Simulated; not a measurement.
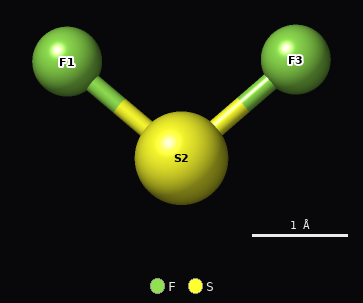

Fig. 1: The input geometry (ball-and-stick view, seen on its broad side; atoms are numbered from 1 in the order of the input). Bond lengths as drawn: F–S 1.59 Å.

Geometry relaxation, with input and output: SF$_{2}$ (charge +1)

- system: SF$_{2}$ (sulfur difluoride), charge +1, multiplicity 2
- method: wB97X-V/def2-SVP, UKS

The geometry comes from this level: PBE0-D4/def2-TZVP. Figures and captions count atoms from 1; the log counts them from 0 in places.

Output
```
The last accepted step is kept in runs//last_step.txt (removed where the run ends without a failure and the disk answers)
Functional definition: wB97X-V
  name "wB97X-V"
  parameter omega = 0.3/bohr
  parameter cx = 0.167
  parameter cx1 = 0.603
  parameter cx2 = 1.194
  parameter css0 = 0.556
  parameter css1 = -0.257
  parameter cos0 = 1.219
  parameter cos1 = -1.850
  parameter b = 6.0
  parameter c = 0.01
  exchange = spin_sum(e_x_unif_sr(omega)*poly(b97_u_x, 1 - cx, cx1, cx2)) + cx*exact_x_sr(omega) + exact_x_lr(omega)
  correlation = spin_sum(e_c_pw_same_spin*poly(b97_u_same, css0, css1))
      + integral(e_c_pw_opposite_spin*poly(b97_u_opposite, cos0, cos1)) + vv10(b, c)
452 factors; integrals over basis functions are off by at most 2.9e-4 eV
111 factors; integrals over basis functions are off by at most 9.2e-7 eV
mean field evaluation 1: about -16236.8515 eV, gradient 5.1e1 eV
mean field evaluation 2: about -16227.5487 eV, gradient 7.6e1 eV
mean field evaluation 4: about -16245.5173 eV, gradient 4.9e-1 eV
mean field evaluation 8: about -16245.5365 eV, gradient 2.1e-2 eV
mean field evaluation 16: about -16245.5365 eV, gradient 2.3e-5 eV
mean field -16245.53646183 eV, -597.0124533521 hartree, gradient 2.3e-5 eV, S^2 0.753305; 0 other end points of the search recorded, 0 dependent functions left out
the calculation of the forces begins
reference -16245.53646134 eV, -597.0124533342 hartree; 17, 16 occupied and 29, 30 virtual orbitals, 452 factors
relax step   1: F+E_penalty+E_count = -16245.53646183 eV  Δ(F+E_penalty+E_count) = +0.000e0 eV  max|allowed force component| = 2.873e0 eV/Å  Δτ_max = 0.0000 Å  (32 SCF iters, accepted)
these checks for a lower state are left out or cut short: starts, cluster_reference, orbital_swaps, neighbouring_geometries, increment
452 factors; integrals over basis functions are off by at most 2.8e-4 eV
111 factors; integrals over basis functions are off by at most 9.1e-7 eV
mean field -16245.63653734 eV, -597.0161310593 hartree, gradient 1.4e-5 eV, S^2 0.753349; 0 other end points of the search recorded, 0 dependent functions left out
the calculation of the forces begins
reference -16245.63653685 eV, -597.0161310415 hartree; 17, 16 occupied and 29, 30 virtual orbitals, 452 factors
relax step   2: F+E_penalty+E_count = -16245.63653734 eV  Δ(F+E_penalty+E_count) = -1.001e-1 eV  max|allowed force component| = 1.717e0 eV/Å  Δτ_max = 0.0192 Å  (33 SCF iters, accepted)
these checks for a lower state are left out or cut short: starts, cluster_reference, orbital_swaps, neighbouring_geometries, increment
452 factors; integrals over basis functions are off by at most 2.6e-4 eV
111 factors; integrals over basis functions are off by at most 8.8e-7 eV
mean field evaluation 32: about -16245.6846 eV, gradient 1.7e-5 eV
mean field -16245.68460496 eV, -597.0178975119 hartree, gradient 1.7e-5 eV, S^2 0.753417; 0 other end points of the search recorded, 0 dependent functions left out
the calculation of the forces begins
reference -16245.68460448 eV, -597.0178974941 hartree; 17, 16 occupied and 29, 30 virtual orbitals, 452 factors
relax step   3: F+E_penalty+E_count = -16245.68460496 eV  Δ(F+E_penalty+E_count) = -4.807e-2 eV  max|allowed force component| = 1.882e-1 eV/Å  Δτ_max = 0.0265 Å  (33 SCF iters, accepted)
these checks for a lower state are left out or cut short: starts, cluster_reference, orbital_swaps, neighbouring_geometries, increment
452 factors; integrals over basis functions are off by at most 2.7e-4 eV
111 factors; integrals over basis functions are off by at most 8.9e-7 eV
mean field -16245.68546503 eV, -597.0179291189 hartree, gradient 8.2e-6 eV, S^2 0.753415; 0 other end points of the search recorded, 0 dependent functions left out
the calculation of the forces begins
reference -16245.68546455 eV, -597.0179291011 hartree; 17, 16 occupied and 29, 30 virtual orbitals, 452 factors
relax step   4: F+E_penalty+E_count = -16245.68546503 eV  Δ(F+E_penalty+E_count) = -8.601e-4 eV  max|allowed force component| = 3.774e-2 eV/Å  Δτ_max = 0.0045 Å  (34 SCF iters, accepted)
these checks for a lower state are left out or cut short: starts, cluster_reference, orbital_swaps, neighbouring_geometries, increment
452 factors; integrals over basis functions are off by at most 2.7e-4 eV
111 factors; integrals over basis functions are off by at most 8.9e-7 eV
mean field -16245.68549008 eV, -597.0179300395 hartree, gradient 2.0e-5 eV, S^2 0.753419; 0 other end points of the search recorded, 0 dependent functions left out
the calculation of the forces begins
reference -16245.68548960 eV, -597.0179300216 hartree; 17, 16 occupied and 29, 30 virtual orbitals, 452 factors
relax step   5: F+E_penalty+E_count = -16245.68549008 eV  Δ(F+E_penalty+E_count) = -2.505e-5 eV  max|allowed force component| = 1.788e-2 eV/Å  Δτ_max = 0.0015 Å  (26 SCF iters, accepted)
these checks for a lower state are left out or cut short: starts, cluster_reference, orbital_swaps, neighbouring_geometries, increment
452 factors; integrals over basis functions are off by at most 2.7e-4 eV
111 factors; integrals over basis functions are off by at most 8.9e-7 eV
mean field -16245.68549502 eV, -597.0179302207 hartree, gradient 2.3e-5 eV, S^2 0.753418; 0 other end points of the search recorded, 0 dependent functions left out
the calculation of the forces begins
reference -16245.68549453 eV, -597.0179302028 hartree; 17, 16 occupied and 29, 30 virtual orbitals, 452 factors
relax step   6: F+E_penalty+E_count = -16245.68549502 eV  Δ(F+E_penalty+E_count) = -4.931e-6 eV  max|allowed force component| = 2.712e-4 eV/Å  Δτ_max = 0.0004 Å  (24 SCF iters, accepted)
452 factors; integrals over basis functions are off by at most 2.7e-4 eV
111 factors; integrals over basis functions are off by at most 8.9e-7 eV
mean field evaluation 64: about -16245.6855 eV, gradient 1.5e-2 eV
```

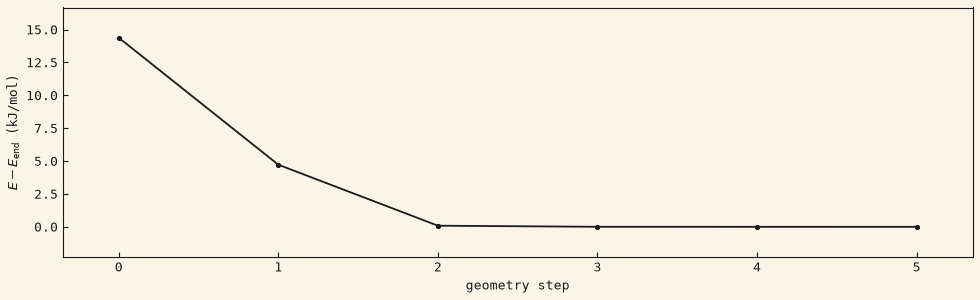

Fig. 2: Progress of the relaxation, step by step (the first geometry is step 0 here and step 1 in the log).

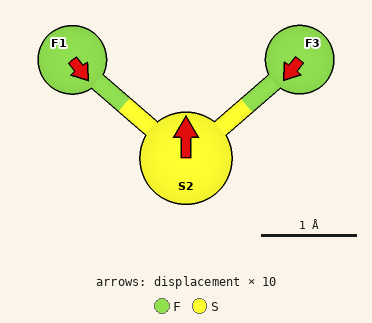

Fig. 3: The starting structure with the displacements as red arrows, magnified 10 times (ball-and-stick view, seen at a tilt). The two geometries are laid on each other by the best rigid fit. After 5 geometry steps the energy has fallen by 14.4 kJ/mol. The largest force component goes from 2.9 to 0.00027 eV/Å. S2 moves most after the best rigid fit: 0.046 Å. Largest moves by element: S 0.046 Å, F 0.029 Å. Among the contacts that change: F1–S2 1.590 → 1.533 Å. Among the angles that change: F1–S2–F3 98.6° → 101.6°. (Atoms are counted from 1 in the order of the input.)

```
mean field -16245.68549502 eV, -597.0179302207 hartree, gradient 2.3e-5 eV, S^2 0.753418; 1 other end points of the search recorded, 0 dependent functions left out
the calculation of the forces begins
reference -16245.68549453 eV, -597.0179302028 hartree; 17, 16 occupied and 29, 30 virtual orbitals, 452 factors
Total energy: -16245.68549453 eV, -597.0179302028 hartree
Atom 0 at     0.418151     1.103112     0.351881 Å, force     0.000131     0.000229     0.000097 eV/Å
Atom 1 at    -0.562147     0.118156    -0.294385 Å, force    -0.000203     0.000043    -0.000106 eV/Å
Atom 2 at     0.143986    -1.221257    -0.057496 Å, force     0.000072    -0.000271     0.000009 eV/Å
Dipole moment:    -0.420639     0.088412    -0.220281 e Å
```

Trajectory as extended XYZ (Å, eV, eV/Å), 6 frames, from step=1 to step=6
```
3
Properties=species:S:1:pos:R:3:forces:R:3 step=1 energy=-16245.53646
F     0.4401    1.1164    0.3654   -1.6229  -1.2795  -1.0307
S    -0.6020    0.1265   -0.3152    2.8727  -0.6038   1.5044
F     0.1618   -1.2430   -0.0502   -1.2498   1.8833  -0.4737
3
Properties=species:S:1:pos:R:3:forces:R:3 step=2 energy=-16245.63654
F     0.4307    1.1092    0.3594   -0.9701  -0.7646  -0.6161
S    -0.5853    0.1230   -0.3065    1.7172  -0.3609   0.8993
F     0.1545   -1.2322   -0.0529   -0.7471   1.1255  -0.2832
3
Properties=species:S:1:pos:R:3:forces:R:3 step=3 energy=-16245.68461
F     0.4176    1.0980    0.3510    0.1080   0.1512   0.0760
S    -0.5622    0.1182   -0.2944   -0.1759   0.0370  -0.0921
F     0.1446   -1.2162   -0.0566    0.0679  -0.1882   0.0162
3
Properties=species:S:1:pos:R:3:forces:R:3 step=4 energy=-16245.68547
F     0.4185    1.1023    0.3520   -0.0197  -0.0029  -0.0111
S    -0.5631    0.1184   -0.2949    0.0377  -0.0079   0.0198
F     0.1445   -1.2206   -0.0571   -0.0181   0.0109  -0.0087
3
Properties=species:S:1:pos:R:3:forces:R:3 step=5 energy=-16245.68549
F     0.4180    1.1033    0.3518    0.0098   0.0052   0.0059
S    -0.5618    0.1181   -0.2942   -0.0179   0.0038  -0.0094
F     0.1438   -1.2213   -0.0576    0.0081  -0.0090   0.0034
3
Properties=species:S:1:pos:R:3:forces:R:3 step=6 energy=-16245.68549
F     0.4182    1.1031    0.3519    0.0001   0.0002   0.0001
S    -0.5621    0.1182   -0.2944   -0.0002   0.0000  -0.0001
F     0.1440   -1.2213   -0.0575    0.0001  -0.0003   0.0000
```

The run was set up as follows.

Input
```yaml
basis:
  gaussian: {orbitals: def2-SVP}
crystal:
  periodic: [false, false, false]
  atoms:
    - {symbol: F, position_ang: [0.440140, 1.116450, 0.365400]}
    - {symbol: S, position_ang: [-0.601990, 0.126530, -0.315250]}
    - {symbol: F, position_ang: [0.161840, -1.242970, -0.050150]}
total_charge: 1
magnetization: {spin_polarized: true, initial_magnetization: 1}
hamiltonian: {xc: {name: wB97X-V}}
relax: {}
```

Launch command:
```bash
dft run run.yaml --threads 1 --pin off --max-ram 3480MiB --events-out events.jsonl --progress --plain --runs-dir runs
```

Results in brief

```json
{"quantity": "outcome", "value": "converged"}
{"quantity": "total energy", "value": "−597.017930 hartree"}
{"quantity": "basis functions", "value": "46"}
{"quantity": "largest force", "value": "0.000 eV/Å"}
{"quantity": "⟨S²⟩", "value": "0.753"}
{"quantity": "SCF solution under orbital rotations", "value": "stable"}
{"quantity": "hardware", "value": "1 thread of Arm Neoverse V1, 24 GiB of memory available, shared host"}
{"quantity": "wall time", "value": "30 s"}
{"quantity": "peak memory", "value": "0.17 GiB"}
```
